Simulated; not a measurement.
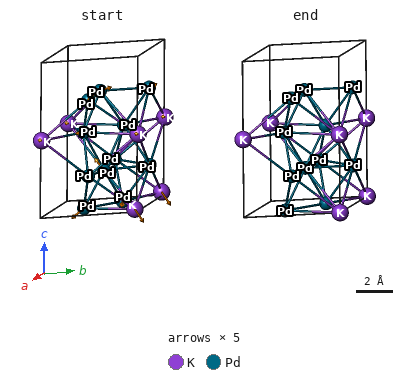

The structure of a crystal of KPd$_{5}$ (a generated structure, set up in P1) (coarse preliminary run) before (left) and after (right) a relaxation, at one scale. The orange arrows give the displacements (the part carried along by the change of the cell is left out), 5 times their true length.

Style: ball-and-stick. Shown: the cell of the calculation, slightly off an axis.

These are results of an electronic-structure code, DFT PBE, scalar-relativistic, plane waves, PAW, not measurements. Set-up: plane-wave cutoff 420 eV; k-point mesh 6 × 6 × 4; occupations gaussian; smearing width 0.2 eV; no spin polarisation; cell and atoms relaxed; force threshold 0.025 eV/Å; at most 60 steps.

Question: What changed between the two?

Answer: The run was cut off at its time limit before the relaxation converged, so the last structure is only a point on the way. A Pd atom moves most relative to the cell: 0.22 Å roughly along [−2 −3 −1]. By element the largest moves are Pd 0.22 Å, K 0.19 Å. Cell: a 5.376 → 5.513 Å (+2.5 %), b 5.515 → 5.514 Å (0.0 %), c 8.758 → 8.797 Å (+0.4 %), α 88.0° → 90.0°, β 91.4° → 90.1°, γ 119.6° → 120.0°. Volume +2.7 %. Near-neighbour distances that change, for instance: K–Pd 3.191 → 3.523 Å, Pd–Pd 2.399 → 2.713 Å, K–Pd 3.217 → 3.531 Å, Pd–Pd 3.017 → 2.715 Å. Within 0.06 Å the space group is P1 at the start and P6/mmm at the end; at a tighter tolerance small leftover displacements or strains of the cell lower it. After 2 geometry steps the energy has fallen by 1.165 eV per cell of the calculation. The largest force component goes from 2.7 to 0.0066 eV/Å. Pressure: 4.99 GPa at the start and −0.44 GPa at the end.

Time and hardware: the PBE cell relaxation behind this (12 atoms in its input) was stopped at its time limit after 7.6 min of wall time on one thread of AMD EPYC 9R14 (Zen 4), with a peak memory of 1.5 GiB. Launch command: `dft run input.yaml --threads 1 --pin off --max-ram 2560MiB --backend cpu --events-out ev --progress --plain --runs-dir out`. The host was shared, so the time is rough. The program was a development build.
